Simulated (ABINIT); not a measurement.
**CdTe: workfunction calculation (part 1 of 2)**

System: CdTe (2 atoms in the cell).
Method: Kohn-Sham DFT of a periodic cell, PBE, JTH PAW PBE v2.0, no spin polarisation (ABINIT 10.8.3).

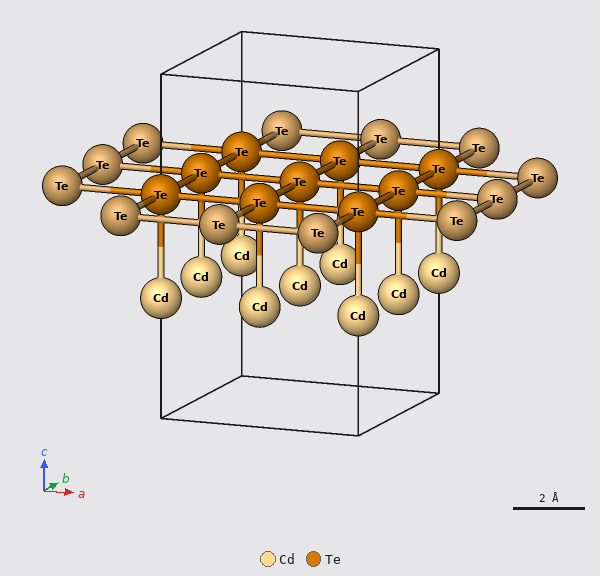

*The structure (ball-and-stick view of the 2 × 2 repeat of the cell, with the vacuum cut short, seen slightly off an axis; neighbours outside the cell are drawn fainter). An atom can appear more than once, as a periodic image.*

**The input**
```
# Pseudopotentials
pp_dirpath "./"
pseudos "Cd.GGA_PBE-JTH.xml, Te.GGA_PBE-JTH.xml"

# Structure
acell 3*1.0 Angstrom
rprim
     3.0256800000     0.0000000000     0.0000000000
     0.0000000000     3.0256800000     0.0000000000
     0.0000000000     0.0000000000    31.5700000000
ntypat 2
znucl 48 52
natom 2
typat 1 2
xred
     0.0000000000     0.0000000000     0.2373700000
     0.0000000000     0.0000000000     0.3327900000
chkprim 0
chksymtnons 0
tolsym 1.0e-6

# Plane-wave basis
ecut 22.0
pawecutdg 44.0
pawxcdev 0

# k points
kptopt 1
ngkpt 9 9 1
nshiftk 1
shiftk 0.0 0.0 0.0

# Exchange and correlation
ixc 11

# Bands and occupations
nband 13
occopt 3
tsmear 0.00183747

# SCF cycle
nstep 120
tolvrs 1.0e-9
iprcel 45

# Output
iomode 3
prtwf 0
prteig 0
prtebands 0
enunit 2
prtvol 2
prtden 1
prtvha 1
prtvclmb 1
prtpot 1
```

Hardware: 4 threads of Arm Neoverse V1, 24 GiB of memory available, shared host.

Command:
```bash
mpirun --bind-to none -np 4 abinit run.abi > log 2>&1
```

**The program's output**
```
.Version 10.8.3 of ABINIT
 Symmetries : space group P4 m m (# 99); Bravais tP (primitive tetrag.)
================================================================================
 Values of the parameters that define the memory need of the present run
     intxc =       0    ionmov =       0      iscf =      17    lmnmax =      18
     lnmax =       6     mgfft =     256  mpssoang =       3    mqgrid =   17815
     natom =       2  nloc_mem =       2    nspden =       1   nspinor =       1
    nsppol =       1      nsym =       8    n1xccc =       1    ntypat =       2
    occopt =       3   xclevel =       2
       mpw =        9680          nfft =      186624          nkpt =          15
Pmy_natom=         1
 PAW method is used; the additional fine FFT grid is defined by:
   mgfftf=       360    nfftf =    466560
 For the susceptibility and dielectric matrices, or tddft :
   mgfft =       150  nbnd_in_blk=     6    nfft =     33750     npw =       279
================================================================================
================================================================================

--------------------------------------------------------------------------------
------------- Echo of variables that govern the present computation ------------
--------------------------------------------------------------------------------
 -outvars: echo values of preprocessed input variables --------
            acell      1.8897261259E+00  1.8897261259E+00  1.8897261259E+00 Bohr
              amu      1.12411000E+02  1.27600000E+02
          chkprim           0
      chksymtnons           0
           diemix      1.00000000E+00
             ecut      2.20000000E+01 Hartree
           enunit           2
           iprcel          45
              ixc          11
         kptrlatt        9    0    0      0    9    0      0    0    1
          kptrlen      5.14593589E+01
            natom           2
            nband          13
            ngfft          27      27     256
          ngfftdg          36      36     360
             nkpt          15
            nstep         120
             nsym           8
           ntypat           2
           occopt           3
        pawecutdg      4.40000000E+01 Hartree
         pawxcdev           0
        prtebands           0
           prteig           0
           prtpot           1
         prtvclmb           1
           prtvha           1
           prtvol           2
            prtwf           0
            rprim      3.0256800000E+00  0.0000000000E+00  0.0000000000E+00
                       0.0000000000E+00  3.0256800000E+00  0.0000000000E+00
                       0.0000000000E+00  0.0000000000E+00  3.1570000000E+01
          spgroup          99
           tolsym      1.00000000E-06
           tolvrs      1.00000000E-09
           tsmear      1.83747000E-03 Hartree
            typat      1  2
           useylm           1
           xangst      0.0000000000E+00  0.0000000000E+00  7.4937709000E+00
                       0.0000000000E+00  0.0000000000E+00  1.0506180300E+01
            xcart      0.0000000000E+00  0.0000000000E+00  1.4161174651E+01
                       0.0000000000E+00  0.0000000000E+00  1.9853803396E+01
             xred      0.0000000000E+00  0.0000000000E+00  2.3737000000E-01
                       0.0000000000E+00  0.0000000000E+00  3.3279000000E-01
            znucl       48.00000   52.00000

================================================================================

 chkinp: Checking input parameters for consistency.

================================================================================
== DATASET  1 ==================================================================

--- !DatasetInfo
iteration_state: {dtset: 1, }
dimensions: {natom: 2, nkpt: 15, mband: 13, nsppol: 1, nspinor: 1, nspden: 1, mpw: 9680, }
cutoff_energies: {ecut:  22.0, pawecutdg:  44.0, }
electrons: {nelect:   1.80000000E+01, charge:   0.00000000E+00, occopt:   3.00000000E+00, tsmear:   1.83747000E-03, }
meta: {optdriver: 0, ionmov: 0, optcell: 0, iscf: 17, paral_kgb: 0, }
...

 Exchange-correlation functional for the present dataset will be:
  GGA: Perdew-Burke-Ernzerhof functional - ixc=11
  J.P.Perdew, K.Burke, M.Ernzerhof, PRL 77, 3865 (1996)

 Real(R)+Recip(G) space primitive vectors, cartesian coordinates (Bohr,Bohr^-1):
 R(1)=  5.7177065  0.0000000  0.0000000  G(1)=  0.1748953  0.0000000  0.0000000
 R(2)=  0.0000000  5.7177065  0.0000000  G(2)=  0.0000000  0.1748953  0.0000000
 R(3)=  0.0000000  0.0000000 59.6586538  G(3)=  0.0000000  0.0000000  0.0167620
 Unit cell volume ucvol=  1.9503707E+03 bohr^3
 Angles (23,13,12)=  9.00000000E+01  9.00000000E+01  9.00000000E+01 degrees

 Coarse grid specifications (used for wave-functions):

 getcut: wavevector=  0.0000  0.0000  0.0000  ngfft=  27  27 256
         ecut(hartree)=     22.000   => boxcut(ratio)=   2.03231

 Fine grid specifications (used for densities):

 getcut: wavevector=  0.0000  0.0000  0.0000  ngfft=  36  36 360
         ecut(hartree)=     44.000   => boxcut(ratio)=   2.02087

--- Pseudopotential description ------------------------------------------------
- pspini: atom type   1  psp file is ./Cd.GGA_PBE-JTH.xml
 Pseudopotential format is: paw10
 basis_size (lnmax)=  6 (lmn_size= 18), orbitals=   0   0   1   1   2   2
 Spheres core radius: rc_sph= 2.50233826
 Shapefunction is BESSEL type: shapef(r,l)=aa(1,l)*jl(q(1,l)*r)+aa(2,l)*jl(q(2,l)*r)
 Radius for shape functions =  2.31074885
 Compensation charge density is not taken into account in XC energy/potential

- pspini: atom type   2  psp file is ./Te.GGA_PBE-JTH.xml
 Pseudopotential format is: paw10
 basis_size (lnmax)=  4 (lmn_size=  8), orbitals=   0   0   1   1
 Spheres core radius: rc_sph= 2.31107438
 Shapefunction is SIN type: shapef(r)=[sin(pi*r/rshp)/(pi*r/rshp)]**2
 Radius for shape functions =  2.10488624
 Compensation charge density is not taken into account in XC energy/potential

   2.44797133E+03                                ecore*ucvol(ha*bohr**3)
--------------------------------------------------------------------------------

================================================================================

--- !BeginCycle
iteration_state: {dtset: 1, }
solver: {iscf: 17, nstep: 120, nline: 4, wfoptalg: 10, }
tolerances: {tolvrs: 1.00E-09, }
...

     iter   Etot(hartree)      deltaE(h)  residm     nres2
 ETOT  1  -55.745688370642    -5.575E+01 1.432E-01 1.212E+00
 ETOT  2  -60.406577000699    -4.661E+00 1.073E-01 3.822E+02
 ETOT  3  -55.502831305633     4.904E+00 4.605E-01 6.917E+00
 ETOT  4  -55.855223781817    -3.524E-01 7.397E-02 5.555E-01
 ETOT  5  -55.867238969966    -1.202E-02 3.125E-02 3.958E-01
 ETOT  6  -55.871405803302    -4.167E-03 1.179E-02 5.245E-01
 ETOT  7  -55.872731778540    -1.326E-03 8.391E-03 5.486E-01
 ETOT  8  -55.878152005680    -5.420E-03 5.988E-03 8.162E-01
 ETOT  9  -55.881873232246    -3.721E-03 1.606E-03 1.133E+00
 ETOT 10  -55.890695959654    -8.823E-03 2.577E-04 1.611E+00
[... 41 further cycles ...]
 ETOT 52  -55.865294820129     4.690E-08 4.749E-07 3.563E-08
 ETOT 53  -55.865294819256     8.737E-10 1.742E-07 3.546E-08
 ETOT 54  -55.865294810847     8.409E-09 7.398E-08 3.787E-08
 ETOT 55  -55.865294827402    -1.656E-08 3.837E-08 2.774E-08
 ETOT 56  -55.865294828727    -1.325E-09 1.164E-08 2.702E-08
 ETOT 57  -55.865294835583    -6.856E-09 1.783E-08 2.326E-08
 ETOT 58  -55.865294838747    -3.164E-09 2.106E-08 2.150E-08
 ETOT 59  -55.865294852156    -1.341E-08 3.977E-08 1.477E-08
 ETOT 60  -55.865294873538    -2.138E-08 5.185E-07 3.883E-09
 ETOT 61  -55.865294880124    -6.586E-09 1.094E-06 4.052E-10

 At SCF step   61       nres2   =  4.05E-10 < tolvrs=  1.00E-09 =>converged.

 Cartesian components of stress tensor (hartree/bohr^3)
  sigma(1 1)= -1.31911319E-05  sigma(3 2)=  0.00000000E+00
  sigma(2 2)= -1.31911319E-05  sigma(3 1)=  0.00000000E+00
  sigma(3 3)= -5.81861639E-06  sigma(2 1)=  0.00000000E+00

--- !ResultsGS
iteration_state: {dtset: 1, }
comment   : Summary of ground state results
lattice_vectors:
- [  5.7177065,   0.0000000,   0.0000000, ]
- [  0.0000000,   5.7177065,   0.0000000, ]
- [  0.0000000,   0.0000000,  59.6586538, ]
lattice_lengths: [   5.71771,    5.71771,   59.65865, ]
lattice_angles: [ 90.000,  90.000,  90.000, ] # degrees, (23, 13, 12)
lattice_volume:   1.9503707E+03
convergence: {deltae: -6.586E-09, res2:  4.052E-10, residm:  1.094E-06, diffor: null, }
etotal    :  -5.58652949E+01
entropy   :   0.00000000E+00
fermie    :  -1.39152591E-01
cartesian_stress_tensor: # hartree/bohr^3
- [ -1.31911319E-05,   0.00000000E+00,   0.00000000E+00, ]
- [  0.00000000E+00,  -1.31911319E-05,   0.00000000E+00, ]
- [  0.00000000E+00,   0.00000000E+00,  -5.81861639E-06, ]
pressure_GPa:   3.1579E-01
xred      :
- [  0.0000E+00,   0.0000E+00,   2.3737E-01, Cd]
- [  0.0000E+00,   0.0000E+00,   3.3279E-01, Te]
cartesian_forces: # hartree/bohr
- [ -0.00000000E+00,  -0.00000000E+00,  -1.94452194E-03, ]
- [ -0.00000000E+00,  -0.00000000E+00,   1.94452194E-03, ]
force_length_stats: {min:   1.94452194E-03, max:   1.94452194E-03, mean:   1.94452194E-03, }
...

 Integrated electronic density in atomic spheres:
 ------------------------------------------------
 Atom  Sphere_radius  Integrated_density
    1        2.50234         10.39811702
    2        2.31107          3.08037673

================================================================================

 ----iterations are completed or convergence reached----
```

Run time: the ABINIT run behind this took 94 s (wall time) on 4 MPI ranks of Arm Neoverse V1. The machine was shared with other jobs.
